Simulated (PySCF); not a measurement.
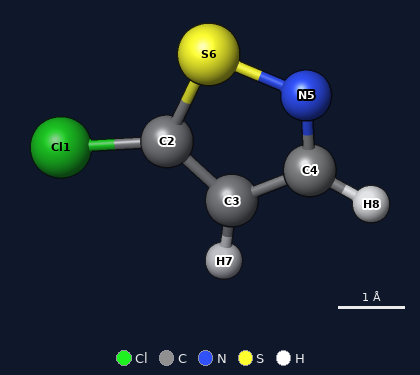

Figure 1. The input geometry (ball-and-stick view, seen at a tilt; atoms are numbered from 1 in the order of the input). Bond lengths as drawn: C–C 1.37 to 1.41 Å, C–Cl 1.70 Å, C–H 1.07 to 1.08 Å, C–N 1.31 Å, C–S 1.73 Å and N–S 1.63 Å.

**Run report: C$_{3}$H$_{2}$ClNS, NMR shielding calculation**

- system: C$_{3}$H$_{2}$ClNS, SMILES Clc1ccns1
- method: GIAO BLYP/pcSseg-2 NMR shielding, non-relativistic, gas phase (PySCF 2.14.0)

The geometry comes from this level: GFN2-xTB. Figures and captions count atoms from 1; the log counts them from 0 in places.

The program's output
```
coarse grid: 8808 points
cycle   1  E = -1028.6225649578  dE =  1.002e+00  |g| = 5.112e-01  |ddm| = 2.478e+00
cycle   2  E = -1028.2863412881  dE =  3.362e-01  |g| = 1.231e+00  |ddm| = 1.751e+00
cycle   3  E = -1028.6640942210  dE = -3.778e-01  |g| = 2.718e-01  |ddm| = 1.456e+00
cycle   4  E = -1028.6791225616  dE = -1.503e-02  |g| = 1.334e-01  |ddm| = 3.095e-01
cycle   5  E = -1028.6832111603  dE = -4.089e-03  |g| = 5.380e-02  |ddm| = 1.722e-01
cycle   6  E = -1028.6839169023  dE = -7.057e-04  |g| = 1.838e-02  |ddm| = 5.573e-02
cycle   7  E = -1028.6839833953  dE = -6.649e-05  |g| = 6.539e-03  |ddm| = 1.729e-02
cycle   8  E = -1028.6839923781  dE = -8.983e-06  |g| = 1.590e-03  |ddm| = 5.742e-03
final grid: 78856 points
cycle   9  E = -1028.7024542313  dE = -5.896e-05  |g| = 6.086e-03  |ddm| = 3.877e-02
cycle  10  E = -1028.7024293837  dE =  2.485e-05  |g| = 1.134e-02  |ddm| = 1.319e-02
cycle  11  E = -1028.7024612015  dE = -3.182e-05  |g| = 2.338e-03  |ddm| = 1.113e-02
cycle  12  E = -1028.7024626263  dE = -1.425e-06  |g| = 1.069e-03  |ddm| = 3.370e-03
cycle  13  E = -1028.7024628801  dE = -2.539e-07  |g| = 3.747e-04  |ddm| = 1.111e-03
cycle  14  E = -1028.7024629053  dE = -2.520e-08  |g| = 1.841e-04  |ddm| = 4.158e-04
cycle  15  E = -1028.7024629126  dE = -7.236e-09  |g| = 5.203e-05  |ddm| = 2.085e-04
cycle  16  E = -1028.7024629132  dE = -6.276e-10  |g| = 1.651e-05  |ddm| = 4.834e-05
```

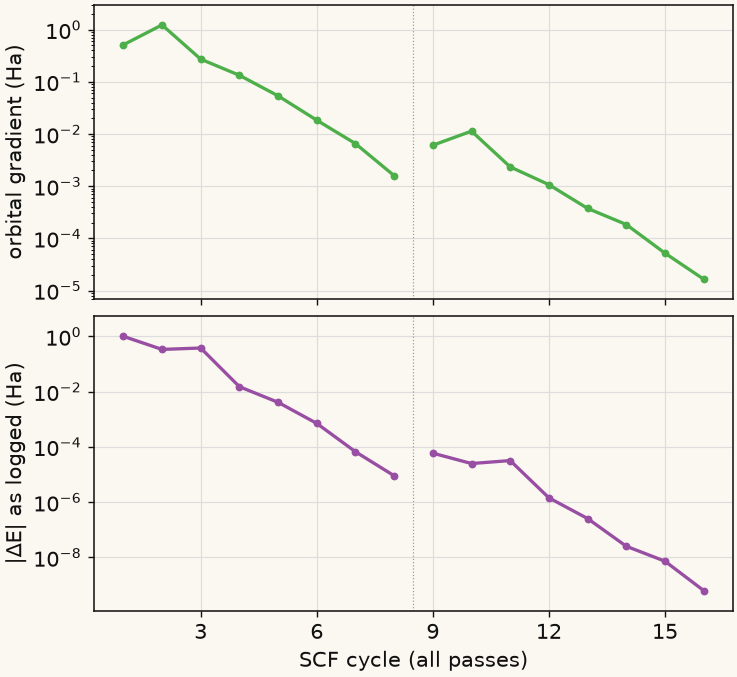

Figure 2. Convergence of the self-consistent field: orbital gradient and size of the energy change against the SCF cycle. The dotted line marks the change from a coarse to the final integration grid. The first 8 cycles use a coarse grid, the final grid takes over at cycle 9, and the field converges after 16 cycles in all.

```
converged SCF energy = -1028.7024629132

GIAO shielding tensors (ppm)
atom      isotropic    diamagn.    paramagn.     s11        s22        s33       span
  0 Cl     698.535    1146.678    -448.143    416.557    769.874    909.173    492.616
  1 C        0.913     254.162    -253.249    -96.745     20.585     78.899    175.644
  2 C       47.854     254.676    -206.822    -35.151     46.764    131.950    167.101
  3 C       16.291     250.084    -233.793    -63.318      6.585    105.608    168.926
  4 N      -79.556     320.058    -399.614   -311.264   -114.697    187.294    498.559
  5 S       41.166    1056.475   -1015.309   -137.889    114.201    147.187    285.076
  6 H       24.651      32.195      -7.544     22.638     22.831     28.483      5.845
  7 H       23.459      30.790      -7.331     20.735     24.390     25.252      4.517
```

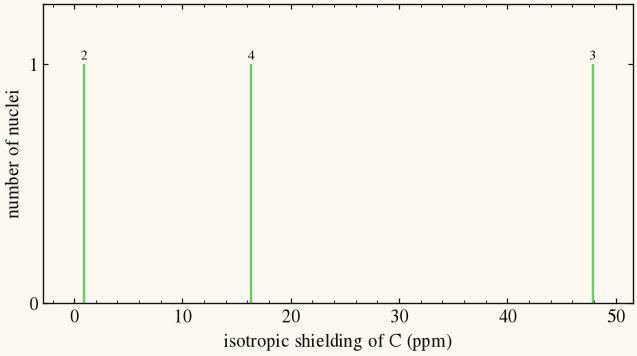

Figure 3. Isotropic shieldings of the carbon nuclei in this fixed geometry, labelled by atom number; shielding grows to the right, so chemical shift grows to the left. The least shielded is C2 (0.9 ppm), the most shielded C3 (47.9 ppm).

This output came from the following input.

Input
```
{"job": {"kind": "nmr", "xc": "BLYP", "basis": "pcSseg-2", "pop": true}, "charge": 0, "multiplicity": 1}
Cl     2.747397    -0.037087    -0.095679
C      1.062600     0.204836    -0.118832
C      0.083700    -0.681907     0.242167
C     -1.176594    -0.080575     0.073032
N     -1.177354     1.146211    -0.374551
S      0.333569     1.689450    -0.631487
H      0.256313    -1.678777     0.598696
H     -2.120573    -0.552738     0.282091
```

The first line tells a small driver script what to run in PySCF; the rest is the geometry in Å.

Run as:
```bash
OMP_NUM_THREADS=1 python <driver script> task.json out
```

Key numbers

| quantity | value |
| --- | --- |
| outcome | converged |
| total energy | −1028.702463 hartree |
| HOMO | −6.34 eV |
| LUMO | −2.03 eV |
| dipole moment | 1.51 D |
| isotropic shielding, Cl | 698.5 ppm |
| isotropic shielding, C | 0.9 to 47.9 ppm |
| isotropic shielding, N | −79.6 ppm |
| isotropic shielding, S | 41.2 ppm |
| isotropic shielding, H | 23.5 to 24.7 ppm |
| hardware | 1 CPU thread, shared host |
| wall time | 41 s |
| peak memory | 0.75 GiB |

Settings chosen away from the usual ones: BLYP/pcSseg-2.

Hardware: one thread of Arm Neoverse V1. The machine was shared with other jobs.
